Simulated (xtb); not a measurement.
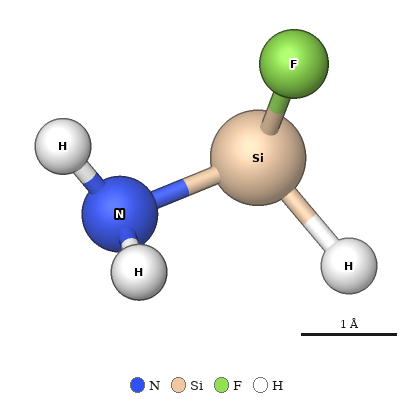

Figure 1. The input geometry (ball-and-stick view, seen at a tilt).

**Run report: SiNH$_{3}$F, molecular dynamics**

SiNH$_{3}$F, multiplicity 2, computed with GFN2-xTB (xtb 6.7.1).

Some settings of this run were made unusual or wrong on purpose. The dynamics carries a metadynamics bias. The geometry: force field.

**Input (input.xyz)**
```
6
FH3NSi
N     -0.68170000    -0.08070000    -0.64740000
Si     0.12970000    -0.60620000     0.69230000
F      1.63120000    -0.32650000     0.29520000
H     -0.56780000     0.98870000    -0.67620000
H     -0.23480000    -0.35690000    -1.50970000
H     -0.23450000     0.31780000     1.79960000
```

**File detailed.inp**
```
$md
   tempps=100
   time=0.5
   step=1
   dump=25
   hmass=1
   shake=0
$metadyn
   kpush=0.03
   alp=0.6
$scc
   broydamp=1.0
$wall
   potential=logfermi
   sphere: 6.1, all
$end
```

Launch command:
```bash
xtb input.xyz --input detailed.inp --chrg 0 -u 1 --metadyn 100 --gfn 2 > xtb.out
```

**What the program printed**
```
* xtb version 6.7.1
   ID    Z sym.   atoms
    1    7 N      1
    2   14 Si     2
    3    9 F      3
    4    1 H      4-6
spherical wallpotential with radius    3.2279813 Å

           -------------------------------------------------
          |                Calculation Setup                |
           -------------------------------------------------

          program call               : xtb input.xyz --input detailed.inp --chrg 0 -u 1 --metadyn 100 --gfn 2
          coordinate file            : input.xyz
          omp threads                :                     1

########################################################################
[WARNING] Please study the warnings concerning your input carefully
-1- set_md: the key 'tempps' is not recognized by md
########################################################################

           -------------------------------------------------
          |                 G F N 2 - x T B                 |
           -------------------------------------------------

      * Hamiltonian:
        H0-scaling (s, p, d)           1.850000    2.230000    2.230000
        zeta-weighting                 0.500000
      * Dispersion:
        s8                             2.700000
        a1                             0.520000
        a2                             5.000000
        s9                             5.000000
      * Repulsion:
        kExp                           1.500000    1.000000
        rExp                           1.000000
      * Coulomb:
        alpha                          2.000000
        third order                    shell-resolved
        anisotropic                    true
        a3                             3.000000
        a5                             4.000000
        cn-shift                       1.200000
        cn-exp                         4.000000
        max-rad                        5.000000

          ...................................................
          :                      SETUP                      :
          :.................................................:
          :  # basis functions                  21          :
          :  # atomic orbitals                  20          :
          :  # shells                           10          :
          :  # electrons                        19          :
          :  max. iterations                   250          :
          :  Hamiltonian                  GFN2-xTB          :
          :  restarted?                      false          :
          :  GBSA solvation                  false          :
          :  PC potential                    false          :
          :  electronic temp.          300.0000000     K    :
          :  accuracy                    1.0000000          :
          :  -> integral cutoff          0.2500000E+02      :
          :  -> integral neglect         0.1000000E-07      :
          :  -> SCF convergence          0.1000000E-05 Eh   :
          :  -> wf. convergence          0.1000000E-03 e    :
          :  Broyden damping             1.0000000          :
          :  net charge                          0          :
          :  unpaired electrons                  1          :
          ...................................................

 iter      E             dE          RMSdq      gap      omega  full diag
   1    -10.9741069 -0.109741E+02  0.473E+00    3.68       0.0  T
   2    -10.9726533  0.145364E-02  0.290E+00    3.89       1.0  T
   3    -10.9795671 -0.691381E-02  0.160E+00    3.91       1.0  T
   4    -10.9834317 -0.386465E-02  0.709E-01    3.88       1.0  T
   5    -10.9841789 -0.747206E-03  0.347E-01    3.88       1.0  T
   6    -10.9844639 -0.284989E-03  0.157E-01    3.89       1.0  T
   7    -10.9845138 -0.498970E-04  0.755E-03    3.89       5.4  T
   8    -10.9845139 -0.564939E-07  0.341E-03    3.89      12.0  T
   9    -10.9845139 -0.399772E-07  0.102E-03    3.89      40.0  T
  10    -10.9845139 -0.187612E-08  0.139E-04    3.89     294.6  T
  11    -10.9845139 -0.120401E-10  0.970E-06    3.89    4210.2  T

   *** convergence criteria satisfied after 11 iterations ***

         #    Occupation            Energy/Eh            Energy/eV
      -------------------------------------------------------------
         1        2.0000           -0.8388334             -22.8258
       ...           ...                  ...                  ...
         4        2.0000           -0.5136058             -13.9759
         5        2.0000           -0.5064947             -13.7824
         6        2.0000           -0.5017391             -13.6530
         7        2.0000           -0.4963696             -13.5069
         8        2.0000           -0.4459242             -12.1342
         9        2.0000           -0.3984585             -10.8426
        10        1.0000           -0.2968977              -8.0790 (HOMO)
        11                         -0.1538702              -4.1870 (LUMO)
        12                         -0.1498008              -4.0763
        13                         -0.0494510              -1.3456
        14                         -0.0130161              -0.3542
        15                          0.0641325               1.7451
       ...                                ...                  ...
        20                          0.9511516              25.8822
      -------------------------------------------------------------
                  HL-Gap            0.1430275 Eh            3.8920 eV
             Fermi-level           -0.2865310 Eh           -7.7969 eV

 SCC (total)                   0 d,  0 h,  0 min,  0.002 sec
 SCC setup                      ...        0 min,  0.000 sec (  2.482%)
 Dispersion                     ...        0 min,  0.000 sec (  0.960%)
 classical contributions        ...        0 min,  0.000 sec (  0.405%)
 integral evaluation            ...        0 min,  0.000 sec ( 19.487%)
 iterations                     ...        0 min,  0.001 sec ( 50.905%)
 molecular gradient             ...        0 min,  0.000 sec ( 23.604%)
 printout                       ...        0 min,  0.000 sec (  1.859%)

         :::::::::::::::::::::::::::::::::::::::::::::::::::::
         ::                     SUMMARY                     ::
         :::::::::::::::::::::::::::::::::::::::::::::::::::::
         :: total energy             -10.904317221731 Eh    ::
         :: gradient norm              0.112686439666 Eh/a0 ::
         :: HOMO-LUMO gap              3.891976732341 eV    ::
         ::.................................................::
         :: SCC energy               -10.984513757169 Eh    ::
         :: -> isotropic ES            0.032190374911 Eh    ::
         :: -> anisotropic ES          0.000378137408 Eh    ::
         :: -> anisotropic XC          0.002504117865 Eh    ::
         :: -> dispersion             -0.002367477436 Eh    ::
         :: repulsion energy           0.080196535264 Eh    ::
         :: add. restraining           0.000000000175 Eh    ::
         :: total charge               0.000000000000 e     ::
         :::::::::::::::::::::::::::::::::::::::::::::::::::::

           -------------------------------------------------
          |                Property Printout                |
           -------------------------------------------------

    * Orbital Energies and Occupations

         #    Occupation            Energy/Eh            Energy/eV
      -------------------------------------------------------------
         1        2.0000           -0.8388334             -22.8258
         2        2.0000           -0.6650330             -18.0965
         3        2.0000           -0.5702723             -15.5179
         4        2.0000           -0.5136058             -13.9759
         5        2.0000           -0.5064947             -13.7824
         6        2.0000           -0.5017391             -13.6530
         7        2.0000           -0.4963696             -13.5069
         8        2.0000           -0.4459242             -12.1342
         9        2.0000           -0.3984585             -10.8426
        10        1.0000           -0.2968977              -8.0790 (HOMO)
        11                         -0.1538702              -4.1870 (LUMO)
        12                         -0.1498008              -4.0763
        13                         -0.0494510              -1.3456
        14                         -0.0130161              -0.3542
        15                          0.0641325               1.7451
        16                          0.0795045               2.1634
        17                          0.1698008               4.6205
        18                          0.4998572              13.6018
        19                          0.7060863              19.2136
        20                          0.9511516              25.8822
      -------------------------------------------------------------
                  HL-Gap            0.1430275 Eh            3.8920 eV
             Fermi-level           -0.2865310 Eh           -7.7969 eV

     #   Z          covCN         q      C6AA      α(0)
     1   7 N        2.535    -0.422    31.014     8.271
     2  14 Si       2.452     0.467   177.330    29.108
     3   9 F        0.705    -0.281    12.115     4.110
     4   1 H        0.862     0.145     1.435     1.877
     5   1 H        0.866     0.160     1.335     1.809
     6   1 H        0.911    -0.070     4.617     3.361

 Mol. C6AA /au·bohr⁶  :        690.722313
 Mol. C8AA /au·bohr⁸  :      27437.097470
 Mol. α(0) /au        :         48.535097

Wiberg/Mayer (AO) data.
largest (>0.10) Wiberg bond orders for each atom

 ---------------------------------------------------------------------------
     #   Z sym  total        # sym  WBO       # sym  WBO       # sym  WBO
 ---------------------------------------------------------------------------
     1   7 N    3.104 --     2 Si   1.111     5 H    0.953     4 H    0.939
     2  14 Si   3.137 --     1 N    1.111     3 F    1.086     6 H    0.889
     3   9 F    1.181 --     2 Si   1.086
     4   1 H    0.979 --     1 N    0.939
     5   1 H    0.974 --     1 N    0.953
     6   1 H    0.988 --     2 Si   0.889
 ---------------------------------------------------------------------------

Topologies differ in total number of bonds
Writing topology from bond orders to xtbtopo.mol

molecular dipole:
                 x           y           z       tot (Debye)
 q only:       -0.403      -0.177       0.091
   full:       -0.121       0.195      -0.069       0.608
molecular quadrupole (traceless):
                xx          xy          yy          xz          yz          zz
 q only:       -4.086       0.144       2.221      -0.736      -1.295       1.864
  q+dip:       -5.693      -0.404       2.777      -1.312      -0.122       2.916
   full:       -5.702      -0.649       2.507      -0.990      -0.354       3.195

           -------------------------------------------------
          | TOTAL ENERGY              -10.904317221731 Eh   |
          | GRADIENT NORM               0.112686439666 Eh/α |
          | HOMO-LUMO GAP               3.891976732341 eV   |
           -------------------------------------------------
           -------------------------------------------------
          |                  Meta Dynamics                  |
           -------------------------------------------------
 trajectories on xtb.trj or xtb.trj.<n>

 MD time /ps        :    0.50
 dt /fs             :    1.00
 SCC accuracy       :    2.00
 temperature /K     :  298.15
 max steps          :   500
 block length (av.) :  5000
 dumpstep(trj) /fs  :   25.00    25
 dumpstep(coords)/fs: 1000.00  1000
 H atoms mass (amu) :     1
 # deg. of freedom  :    18
 SHAKE off
 Berendsen THERMOSTAT on
 --- metadynamics parameter ---
 kpush  :    0.030
 alpha  :    0.600
 update :     100
         time (ps)    <Epot>      Ekin   <T>   T     Etot
      0    0.00      0.00000   0.0212    0.    0.   -10.88262
    200    0.20    -10.84389   0.0242  766.  850.   -10.87777
    400    0.40    -10.87102   0.0185  723.  650.   -10.88262
 average properties
 Epot               :  -10.876795691821451
 Epot (accurate SCC):  -10.898574484281253
 Ekin               :   2.0093479978509479E-002
 Etot               :  -10.856702211842942
 T                  :   705.00279102021022
 thermostating problem
 normal exit of md()

------------------------------------------------------------------------
------------------------------------------------------------------------
 total:
 *  cpu-time:     0 d,  0 h,  0 min,  0.567 sec
 * ratio c/w:     1.000 speedup
 SCF:
 *  cpu-time:     0 d,  0 h,  0 min,  0.002 sec
 * ratio c/w:     1.000 speedup
 MD:
 *  cpu-time:     0 d,  0 h,  0 min,  0.559 sec
 * ratio c/w:     1.000 speedup
```

**Trajectory as extended XYZ (Å, eV, eV/Å), 20 frames, from step=0 to step=19**
```
6
Properties=species:S:1:pos:R:3 step=0 time_fs=0.0 energy=-296.70934
N    -0.6817   -0.0807   -0.6474
Si    0.1297   -0.6062    0.6923
F     1.6312   -0.3265    0.2952
H    -0.5678    0.9887   -0.6762
H    -0.2348   -0.3569   -1.5097
H    -0.2345    0.3178    1.7996
6
Properties=species:S:1:pos:R:3 step=1 time_fs=25.0 energy=-296.62033
N    -0.7698    0.0171   -0.7423
Si    0.1132   -0.6347    0.6933
F     1.7682   -0.3137    0.3594
H    -0.5119    0.7407   -1.3783
H    -1.3462   -0.7203   -1.1068
H    -0.3253   -0.0211    2.0569
6
Properties=species:S:1:pos:R:3 step=2 time_fs=50.0 energy=-296.72569
N    -0.8604   -0.0119   -0.6897
Si    0.1979   -0.6446    0.5692
F     1.7196   -0.2893    0.4975
H    -0.5507   -0.3471   -1.5833
H    -1.7426    0.5639   -0.5344
H    -0.0774    0.0001    1.8121
6
Properties=species:S:1:pos:R:3 step=3 time_fs=75.0 energy=-296.62340
N    -0.7778   -0.0246   -0.6892
Si    0.1152   -0.6944    0.5465
F     1.8001   -0.2055    0.5081
H    -1.7406   -0.4546   -0.8300
H    -0.6402    0.9059   -0.9073
H    -0.3530   -0.2481    1.8611
6
Properties=species:S:1:pos:R:3 step=4 time_fs=100.0 energy=-296.52466
N    -0.7326    0.0224   -0.7056
Si    0.1636   -0.7475    0.6057
F     1.6462   -0.1572    0.4432
H    -1.6861    0.1251   -0.8095
H    -0.1578    0.6127   -1.3915
H     0.0415   -0.6183    2.1268
6
Properties=species:S:1:pos:R:3 step=5 time_fs=125.0 energy=-296.45087
N    -0.5930    0.1041   -0.6246
Si    0.0954   -0.8361    0.6686
F     1.6499   -0.1003    0.3131
H    -1.1335   -0.4314   -1.3201
H    -0.2925    0.9989   -0.9358
H    -0.4866   -0.1859    1.7499
6
Properties=species:S:1:pos:R:3 step=6 time_fs=150.0 energy=-296.64383
N    -0.7405    0.0001   -0.6720
Si    0.1130   -0.7158    0.6261
F     1.6672   -0.2015    0.3799
H    -0.2158   -0.0796   -1.5767
H    -0.6166    1.0142   -0.4388
H     0.1614   -0.5543    2.1012
6
Properties=species:S:1:pos:R:3 step=7 time_fs=175.0 energy=-296.68549
N    -0.8663    0.0460   -0.6648
Si    0.1334   -0.6839    0.5736
F     1.8455   -0.2741    0.4715
H    -0.6055    0.1155   -1.6022
H    -1.8543    0.2470   -0.5837
H    -0.4092   -0.1406    1.9052
6
Properties=species:S:1:pos:R:3 step=8 time_fs=200.0 energy=-296.65870
N    -0.9316    0.0507   -0.6202
Si    0.1902   -0.6226    0.4880
F     1.7969   -0.3378    0.5661
H    -0.7095   -0.1148   -1.6651
H    -1.8823   -0.2501   -0.3907
H    -0.0334    0.0098    1.7562
6
Properties=species:S:1:pos:R:3 step=9 time_fs=225.0 energy=-296.50691
N    -0.9690   -0.0225   -0.6867
Si    0.1260   -0.6480    0.5379
F     1.9097   -0.2797    0.5331
H    -0.7590   -0.1348   -1.6173
H    -1.3817    0.8809   -0.3692
H    -0.3026   -0.4651    1.8410
6
Properties=species:S:1:pos:R:3 step=10 time_fs=250.0 energy=-296.74321
N    -0.7859    0.0881   -0.6167
Si    0.1919   -0.7700    0.5523
F     1.6540   -0.1895    0.4714
H    -1.0653   -0.5540   -1.4000
H    -0.7716    1.0701   -0.7999
H    -0.1619   -0.0702    1.8447
6
Properties=species:S:1:pos:R:3 step=11 time_fs=275.0 energy=-296.40811
N    -0.6038    0.0156   -0.6930
Si    0.0804   -0.8010    0.6116
F     1.6811   -0.0725    0.3863
H    -1.6241    0.0936   -0.8077
H    -0.2635    1.0072   -0.6094
H    -0.0447   -0.9933    2.0825
6
Properties=species:S:1:pos:R:3 step=12 time_fs=300.0 energy=-296.67499
N    -0.6025    0.1069   -0.6231
Si    0.1444   -0.8487    0.6082
F     1.5807   -0.0919    0.3904
H    -1.3922   -0.1864   -1.1505
H    -0.3506    0.9831   -1.0180
H    -0.0994   -0.2584    1.8705
6
Properties=species:S:1:pos:R:3 step=13 time_fs=325.0 energy=-296.64592
N    -0.8676    0.0459   -0.6366
Si    0.1397   -0.7743    0.5852
F     1.7623   -0.1409    0.4387
H    -0.7085   -0.2845   -1.6494
H    -0.4362    1.0157   -0.6967
H    -0.3019   -0.4961    1.9668
6
Properties=species:S:1:pos:R:3 step=14 time_fs=350.0 energy=-296.64597
N    -0.8491    0.0231   -0.6185
Si    0.1689   -0.6428    0.4895
F     1.7714   -0.2805    0.5389
H    -0.7700   -0.2718   -1.5179
H    -1.7813    0.2027   -0.2783
H    -0.1482   -0.4212    1.9461
6
Properties=species:S:1:pos:R:3 step=15 time_fs=375.0 energy=-296.36774
N    -1.0156    0.0687   -0.6877
Si    0.2244   -0.6813    0.5329
F     1.8251   -0.2996    0.5644
H    -0.6527    0.1893   -1.6813
H    -2.0299   -0.0437   -0.5187
H    -0.2634    0.1716    1.6145
6
Properties=species:S:1:pos:R:3 step=16 time_fs=400.0 energy=-296.63537
N    -0.8427   -0.0633   -0.7137
Si    0.1595   -0.6275    0.5726
F     1.7465   -0.2838    0.4768
H    -0.4518    0.5047   -1.4248
H    -1.5427    0.3892   -0.1952
H    -0.0562   -0.5379    1.9498
6
Properties=species:S:1:pos:R:3 step=17 time_fs=425.0 energy=-296.80679
N    -0.6784    0.0326   -0.6384
Si    0.1277   -0.7533    0.6464
F     1.6630   -0.1837    0.3498
H    -0.0992    0.1510   -1.5051
H    -1.6032    0.5395   -0.7701
H    -0.1716   -0.0479    1.8892
6
Properties=species:S:1:pos:R:3 step=18 time_fs=450.0 energy=-296.34719
N    -0.5767    0.1871   -0.7339
Si    0.1572   -0.7947    0.7241
F     1.5752   -0.1744    0.3017
H    -0.5223   -0.3271   -1.6294
H    -1.5647    0.1494   -0.7495
H    -0.3730   -0.3562    2.0634
6
Properties=species:S:1:pos:R:3 step=19 time_fs=475.0 energy=-296.73431
N    -0.7239   -0.0344   -0.6239
Si    0.1198   -0.6881    0.5837
F     1.7035   -0.2201    0.4132
H    -0.2755    0.0811   -1.4957
H    -1.4341    0.7307   -0.5186
H    -0.0750   -0.3692    1.9822
```

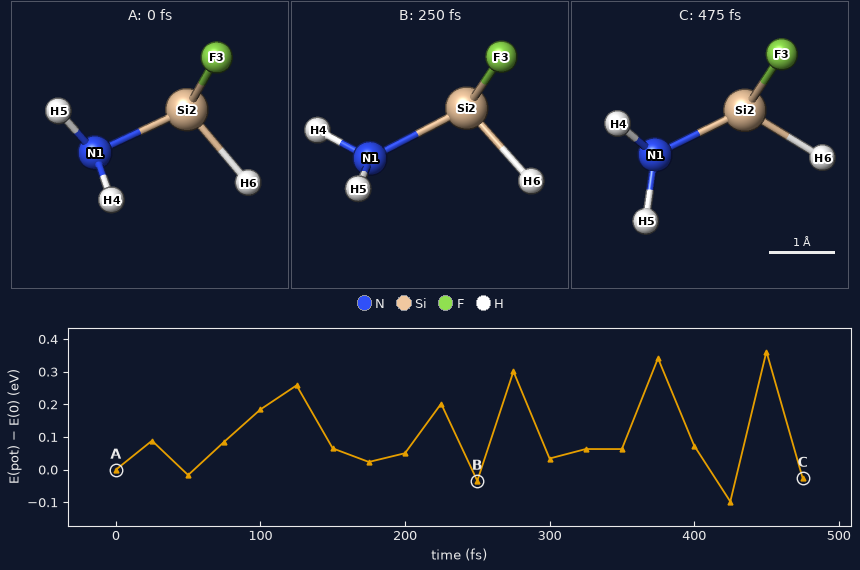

Figure 2. Frames of the molecular dynamics (ball-and-stick, seen at a tilt) above the curves, on which the letters mark them. The trajectory kept here has 20 frames over 475 fs. The potential energy ends 0.025 eV below its first value. After an unweighted best fit of the last frame on the first, the root-mean-square displacement is 0.93 Å, and H4 has moved furthest (1.57 Å).

**What the run reported**

```json
{"quantity": "outcome", "value": "finished"}
{"quantity": "trajectory", "value": "20 frames kept, 475 fs"}
{"quantity": "electrons treated", "value": "19"}
{"quantity": "potential energy (a single point apart from the frames shown)", "value": "−10.904317 hartree"}
{"quantity": "dispersion energy (a single point apart from the frames shown)", "value": "−0.002367 hartree"}
{"quantity": "basis functions (a single point apart from the frames shown)", "value": "21"}
{"quantity": "hardware", "value": "1 thread of Intel Xeon (Granite Rapids), 128 GiB of memory available, shared host"}
{"quantity": "wall time", "value": "0.58 s"}
{"quantity": "peak memory", "value": "0.07 GiB"}
```

**Diagnosis**

Some settings of this run were drawn to be unusual or wrong. It finished; results that depend on the unusual settings are not reference values. Notes on the run: -1- set_md: the key 'tempps' is not recognized by md. So short a trajectory is not equilibrated.
